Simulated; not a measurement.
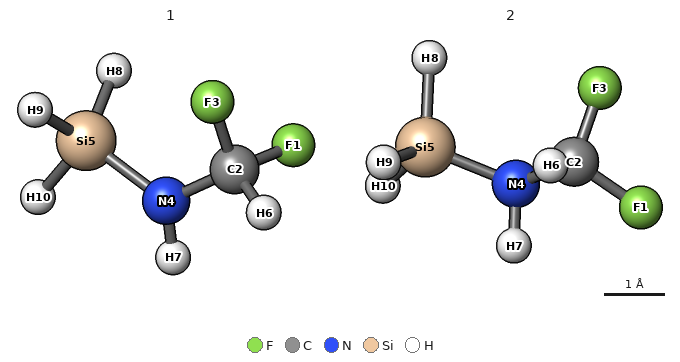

Two geometries of CH5F2NSi (coarse preliminary run), drawn at one scale. One is the start of a relaxation, the other its converged end. The picture is a ball-and-stick view, seen at a tilt.

All numbers below come from RKS PBE-D4/def2-SVP. Settings: force threshold 0.03 eV/Å; at most 200 steps.

Which geometry has the lower energy?

Answer. Structure 1 is the relaxed one. The start comes from a force field. The largest move after the best rigid fit is that of F3, 1.29 Å. By element the largest moves are F 1.29 Å, H 1.21 Å, N 0.60 Å, C 0.14 Å, Si 0.11 Å. Some distances before and after: N4–Si5 1.632 → 1.771 Å, C2–N4 1.485 → 1.403 Å, Si5–H10 1.447 → 1.502 Å, C2–F3 1.324 → 1.371 Å. Among the angles between lasting bonds that change: C2–N4–H7 102.1° → 114.5°, Si5–N4–H7 110.3° → 119.0°, F1–C2–H6 111.3° → 106.5°. After 19 accepted moves (24 points after the start) the energy has fallen by 67.7 kJ/mol. The largest force component goes from 4.1 to 0.025 eV/Å. The line search rejected the trial steps at points 3, 7, 13, 17, 19 of the run, counted from 0. The forces were under the threshold at step 20 (counted from 0), but the run went on from there. Cost: 28 s on 4 threads of Arm Neoverse V1 (shared host).
